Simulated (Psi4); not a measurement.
# Single-point calculation, with input and output: CH3Cl3Si

CH3Cl3Si, SMILES C[Si](Cl)(Cl)Cl, set up with BP86/cc-pVTZ, RKS (Psi4 1.11).

The geometry comes from this level: PBE0-D4/def2-TZVP.

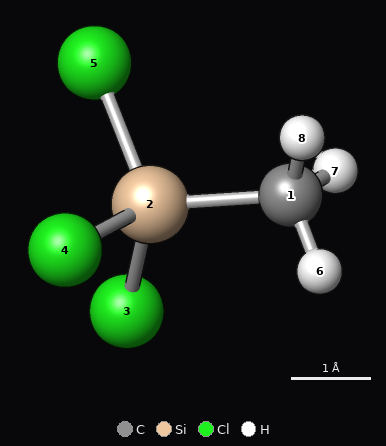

*The input geometry (ball-and-stick view, seen at a tilt; atoms are numbered from 1 in the order of the input).*

Bond lengths as drawn: Cl–Si 2.04 Å, C–H 1.09 Å and C–Si 1.84 Å.

Input (ch3cl3si.dat):
```
memory 1600 mb

molecule {
  0 1
  C     -0.728900    -0.279600     0.686100
  Si     0.568900     0.197900    -0.528700
  Cl     2.360400    -0.640000    -0.033600
  Cl     0.065900    -0.429500    -2.402200
  Cl     0.801200     2.223000    -0.573800
  H     -0.844500    -1.365200     0.700800
  H     -0.448300     0.061100     1.684800
  H     -1.682600     0.175200     0.410800
  units angstrom
  symmetry c1
}

set reference rks
set puream true
set scf_type df
set dft_radial_points 99
set dft_spherical_points 590
set d_convergence 0.01
set e_convergence 0.01

energy("bp86/cc-pVTZ")
```

Run on 1 thread of AMD EPYC (Zen 3), 24 GiB of memory available, shared host.

Command:
```bash
psi4 ch3cl3si.dat ch3cl3si.out -n 1
```

What the program printed:
```
Psi4 1.11 release

   => Loading Basis Set <=

    Name: CC-PVTZ
    Role: ORBITAL
    Keyword: BASIS

         ---------------------------------------------------------
                                   SCF
                              RKS Reference
                        1 Threads,   1525 MiB Core
         ---------------------------------------------------------

  ==> Geometry <==

    Molecular point group: c1
    Full point group: C1

    Geometry (in Angstrom), charge = 0, multiplicity = 1:

       Center              X                  Y                   Z               Mass
    ------------   -----------------  -----------------  -----------------  -----------------
         C           -1.520157985365    -0.559372309168     1.422929277055    12.000000000000
         SI          -0.222357985365    -0.081872309168     0.208129277055    27.976926534650
         CL           1.569142014635    -0.919772309168     0.703229277055    34.968852682000
         CL          -0.725357985365    -0.709272309168    -1.665370722945    34.968852682000
         CL           0.009942014635     1.943227690832     0.163029277055    34.968852682000
         H           -1.635757985365    -1.644972309168     1.437629277055     1.007825032230
         H           -1.239557985365    -0.218672309168     2.421629277055     1.007825032230
         H           -2.473857985365    -0.104572309168     1.147629277055     1.007825032230

  Running in c1 symmetry.

  Rotational constants: A =      0.05864  B =      0.05863  C =      0.04378 [cm^-1]
  Rotational constants: A =   1757.84367  B =   1757.79709  C =   1312.58342 [MHz]
  Nuclear repulsion =  440.297333645516005

  Charge       = 0
  Multiplicity = 1
  Electrons    = 74
  Nalpha       = 37
  Nbeta        = 37

  ==> Algorithm <==

  SCF Algorithm Type is DF.
  DIIS enabled.
  MOM disabled.
  Fractional occupation disabled.
  Guess Type is SAD.
  Energy threshold   = 1.00e-02
  Density threshold  = 1.00e-02
  Integral threshold = 1.00e-12

  ==> Primary Basis <==

  Basis Set: CC-PVTZ
    Blend: CC-PVTZ
    Number of shells: 76
    Number of basis functions: 208
    Number of Cartesian functions: 236
    Spherical Harmonics?: true
    Max angular momentum: 3

  ==> DFT Potential <==

   => LibXC <=

    Version 7.1.2

   => Composite Functional: BP86 <=

    BP86 GGA Exchange-Correlation Functional

    Deriv               =              1
    GGA                 =           TRUE
    Meta                =          FALSE

    Exchange Hybrid     =          FALSE
    MP2 Hybrid          =          FALSE

   => Exchange Functionals <=

    1.0000     XC_GGA_X_B88

   => Correlation Functionals <=

    1.0000     XC_GGA_C_P86

   => LibXC Density Thresholds  <==

    XC_GGA_C_P86:  1.00E-15
    XC_GGA_X_B88:  1.00E-15

   => Molecular Quadrature <=

    Radial Scheme          =       TREUTLER
    Pruning Scheme         =           NONE
    Nuclear Scheme         =       TREUTLER

    Blocking Scheme        =         OCTREE
    BS radius alpha        =              1
    Pruning alpha          =              1
    Radial Points          =             99
    Spherical Points       =            590
    Total Points           =         436183
    Total Blocks           =           3176
    Max Points             =            256
    Max Functions          =            208
    Weights Tolerance      =       1.00E-15

   => Loading Basis Set <=

    Name: (CC-PVTZ AUX)
    Role: JKFIT
    Keyword: DF_BASIS_SCF

  ==> Integral Setup <==

  DFHelper Memory: AOs need 0.221 GiB; user supplied 0.221 GiB.
  SCF_SUBTYPE=INCORE selected. In-core MEM_DF algorithm will be used.
  Using in-core AOs.

RuntimeError:
Fatal Error: DFHelper: not enough memory for (p shell) AO blocking! required memory: 0.221261 [GiB].

Printing out the relevant lines from the Psithon --> Python processed input file:
    core.set_global_option("SCF_TYPE", "df")
    core.set_global_option("DFT_RADIAL_POINTS", 99)
    core.set_global_option("DFT_SPHERICAL_POINTS", 590)
    core.set_global_option("D_CONVERGENCE", 0.01)
    core.set_global_option("E_CONVERGENCE", 0.01)
--> energy("bp86/cc-pVTZ")

!----------------------------------------------------------------------------------!
!                                                                                  !
! Fatal Error: DFHelper: not enough memory for (p shell) AO blocking! required     !
!     memory: 0.221261 [GiB].                                                      !
!                                                                                  !
!----------------------------------------------------------------------------------!

    Psi4 run time: 0:00:02.08
```

Outcome:

- outcome: refused by the program

The program refused the input: “Fatal Error: DFHelper: not enough memory for (p shell) AO blocking! required memory: 0.221261 [GiB].”

Cost: the Psi4 run behind this (8 atoms in its input) lasted 3.3 s of wall time on one thread of AMD EPYC 7B13 (Zen 3). The machine was shared with other jobs.
